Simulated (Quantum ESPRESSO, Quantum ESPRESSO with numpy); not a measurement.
# Mg2SO (invented, alpha-NaFeO2 type): polar coupling, polarons and model mobilities, part 2 of 2

Estimate the carrier mobilities of Mg2SO (invented, alpha-NaFeO2 type) from masses, dielectric constants, phonons and deformation potentials. The cell was relaxed beforehand at this level; its volume lies 6.1 % over that of the starting entry.

Quantum ESPRESSO 7.5; DFT PBE, scalar-relativistic, plane waves, GBRV ultrasoft pseudopotentials.

So far. Step 3 (Curvature at the band edges): The refined gap is 0.966 eV, within a few meV of the value on the ground-state mesh. Step 4 (Deformation potentials): One per cent more volume, by uniform scaling, moves the gap of 0.97 eV by -18 meV.

### Step 9. Polaron and mobility models

The masses and dielectric data now enter closed formulas: Feynman's polaron for polar coupling, and, with the potentials and the stiffness, relaxation times for acoustic, polar and impurity scattering.

This step: DFT PBE, scalar-relativistic, plane waves, GBRV ultrasoft pseudopotentials (Quantum ESPRESSO with numpy post-processing).

Numbers from this step:

```
electron hydrogenic level : 8.39 meV, effective-mass donor or acceptor, conductivity mass and static constant
electron bohr radius      : 41.4 Å
hole hydrogenic level     : 33.5 meV, effective-mass donor or acceptor, conductivity mass and static constant
hole bohr radius          : 10.4 Å
Wannier exciton binding   : 130, 6.71 meV, with eps_inf and with eps_static
```

Parabolic valleys; elastic rates added, polar scattering with in-scattering (Rode's ladder). Electrons at 300 K, model:

```
n = N_ionised (cm^-3)  mobility (cm²/Vs)  |S| (uV/K)  conductivity (S/cm)  power factor (uW/cm K²)
              1.00e15                244         866                0.039                   0.0293
              1.00e16                242         668                0.388                    0.173
              1.00e17                234         471                 3.74                    0.832
              1.00e18                198         279                 31.8                     2.48
              1.00e19                130         117                  208                     2.85
              1.00e20                165          33                 2640                     2.92
```

Isotropic Froehlich model, one effective LO mode; binding, v, w, mass and radius near 0 K, while the mobility takes v and w at 300 K. Polarons, by row:

```
 carrier  Froehlich alpha  alpha hw (meV)  Feynman binding energy (meV)     v     w  model mass v²/w² (band masses)  radius (Å)  Hellwarth mobility at 300 K (cm²/Vs)
electron             1.29            76.2                          77.8   3.1  2.78                            1.24        34.4                                  99.4
    hole             3.44             203                           215  3.48  2.42                            2.07        7.48                                  5.32
```

300 K, model. Table of mobility, electron, mobility by carriers:

```
carriers (cm^-3)  mobility, electron, mobility (cm²/Vs)
          1.0e15                                    244
          1.0e16                                    242
          1.0e17                                    234
          1.0e18                                    198
          1.0e19                                    130
          1.0e20                                    165
```

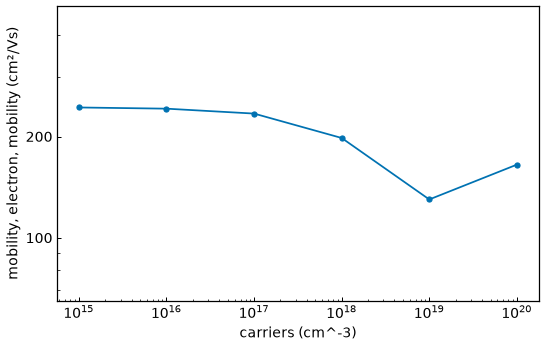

Mobility, electron, mobility, plotted against carriers.

Models at n = N_ionised = 1e16 cm^-3; no intervalley or optical deformation scattering. Electron mobility against temperature; values in cm²/Vs:

```
temperature (K)  Hellwarth polaron  acoustic  polar optical  impurity  total
            100               4140     5.4e5          31800     48800  16000
            150                597     3.0e5           3150     78300   2860
            200                238     1.9e5            920     1.1e5    893
            300               99.4     1.0e5            244     1.8e5    242
            400               65.1     67900            122     2.6e5    121
            500               50.6     48600           80.7     3.5e5   80.4
            700               37.6     29400           51.6     5.3e5   51.5
```

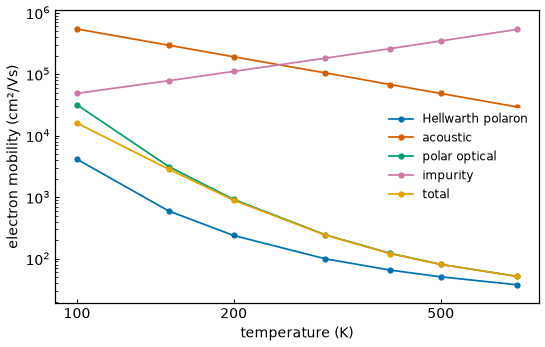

Electron mobility, plotted against temperature.

Models at n = N_ionised = 1e16 cm^-3; no intervalley or optical deformation scattering. The hole mobility, Hellwarth polaron by temperature:

```
temperature (K)  hole mobility, Hellwarth polaron (cm²/Vs)
            100                                        224
            150                                       32.1
            200                                       12.7
            300                                       5.32
            400                                       3.57
            500                                       2.86
            700                                       2.25
```

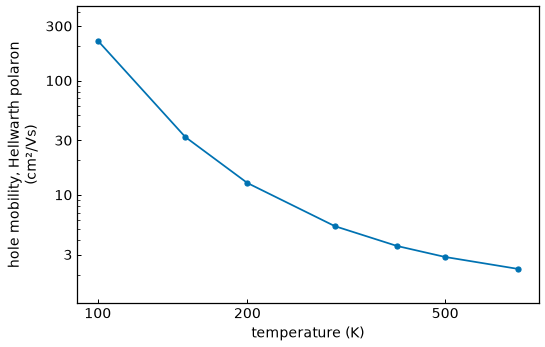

Hole mobility, Hellwarth polaron, plotted against temperature.

Formulas: α = (e²/4πε₀ħ)(1/ε∞ − 1/ε₀)√(m/2ħω) with the density-of-states mass of one valley; Feynman's variational v and w at temperature (Ōsaka), with Hellwarth's mobility on the conductivity mass; acoustic rate ∝ D² kT g(E)/C; Brooks–Herring impurities; elastic rates added at each energy, and the polar term solved with its in-scattering on Rode's ladder of energies E ± ħω; hydrogenic level 13.6 eV · m/ε₀² on the conductivity mass.

The models took:

| Item | Value |
| --- | --- |
| masses from | DFT PBE, scalar-relativistic, plane waves, GBRV ultrasoft pseudopotentials  |
| coupling from | DFT PBE, scalar-relativistic, plane waves, GBRV ultrasoft pseudopotentials  |
| ε∞ | 4.72  |
| ε static | 20.75  |
| LO energy | 59.08 meV, effective (Hellwarth-Biaggio B) |
| longitudinal modulus | 178.6 GPa |
| potential reference | deepest semicore band  |
| electron DOS mass | 0.27 m_e, one valley and band |
| electron conductivity mass | 0.266 m_e |
| electron valleys or bands | 1  |
| electron deformation potential | 1.68 eV (0.5 at least) |
| hole DOS mass | 1.92 m_e, one valley and band |
| hole conductivity mass | 1.06 m_e |
| hole valleys or bands | 2  |

### Step 10. What came out

| Property | Result |
| --- | --- |
| electron polaron | α = 1.29, binding 77.8 meV, Hellwarth mobility (polar modes) 99.4 cm²/Vs at 300 K |
| hole polaron | α = 3.44, binding 215 meV, Hellwarth mobility (polar modes) 5.32 cm²/Vs at 300 K |
| electron mobility, model, 300 K, 1e17 cm⁻³ | 234 cm²/Vs |
| electron hydrogenic level | 8.39 meV, effective-mass donor or acceptor, conductivity mass and static constant |
| electron bohr radius | 41.4 Å |
| hole hydrogenic level | 33.5 meV, effective-mass donor or acceptor, conductivity mass and static constant |
| hole bohr radius | 10.4 Å |
| Wannier exciton binding | 130, 6.71 meV, with eps_inf and with eps_static |

Both carriers couple with intermediate strength, and form large polarons of raised mass. No relaxation-time mobility is given for the hole: its polar coupling is too strong for a scattering picture. The continuum model cannot tell whether a carrier traps itself on a few atoms, as holes do in many halides and oxides. Two models stand side by side: the polaron model dresses the carrier and counts polar modes alone, while the relaxation-time model keeps the bare mass and adds acoustic and impurity scattering, so their mobilities need not agree. Hellwarth's formula also reads low where kT is well under the phonon energy, by about 3kT/2ħω. For electrons at 300 K and 1e16 cm⁻³ the polar optical scattering limits the model's mobility. These are closed-form models on parabolic, isotropic bands, good for trends. They leave out intervalley, optical deformation and piezoelectric scattering, so where polar coupling is weak the mobilities can be several times too high, for holes up to ten times. Semilocal functionals usually give gaps that are too small, and light masses that are too light along with them. The structure was built on a prototype and is not known to exist; its stability against other structures was not tested. Below cubic symmetry pressure strains the axes unequally, so the pressure coefficient is built from the potentials along the axes and differs from −a/B.

Measured cost of this study's runs, whether or not they are used above (PBE, Mg2SO, 4 atoms, cutoff 45 Ry), on shared hosts:

| program | run | k-mesh | hardware | runs | wall time |
| --- | --- | --- | --- | --- | --- |
| Quantum ESPRESSO's pw.x | SCF | 9×9×9 | 4 MPI ranks of Arm Neoverse V1 | 1 | 41 s |
| Quantum ESPRESSO's pw.x | bands at fixed density | – | 4 MPI ranks of Arm Neoverse V1 | 1 | 28 s |
| Quantum ESPRESSO's ph.x | phonons by linear response | 9×9×9 | 4 MPI ranks of Arm Neoverse V1 | 1 | 29 min |
| Quantum ESPRESSO's dynmat.x | zone-centre modes, IR and Raman | 9×9×9 | 1 thread of Arm Neoverse V1 | 3 | 0.46 s each |

Each time is that of one step. Some steps read the files of earlier runs, which need not all be listed here.

[Launcher and loader lines and one remark on files are left out of these logs.]

[Logs are printed without paths, hosts, clocks, repeated set-up lines and the standing remarks that a program may print on its own settings, such as how far it seeks lower states.]

[Hosts, paths, dates, database ids (printed as entryN), source tags and the programs' standing remarks are cut or masked in the printed files.]
